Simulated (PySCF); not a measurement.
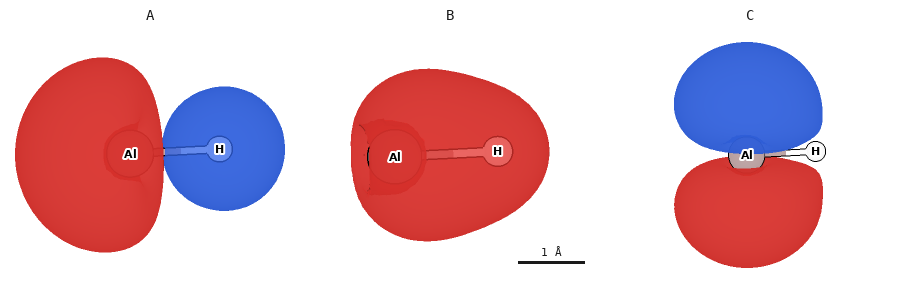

Figure 1: AlH (charge +1, doublet). Three frontier β-spin orbitals, each drawn at the value that holds 80 % of its norm (red and blue are the two phases), in no order; of a degenerate pair one member is drawn.

These are results of PySCF 2.14.0, PBE0/x2c-SVPall, spin-free X2C-1e, Gaussian nucleus, at a bond length of 1.627 Å, not measurements.

Question: Name the orbitals and rank them from lowest to highest energy.

Answer: Orbital B: σ, occupied in this spin, −17.18 eV; shared between the atoms (Al 65 %, H 35 %).
Orbital A: σ, empty in this spin, −10.40 eV; mainly on Al (75 %).
Orbital C: π, empty in this spin, −7.92 eV; mainly on Al (100 %).
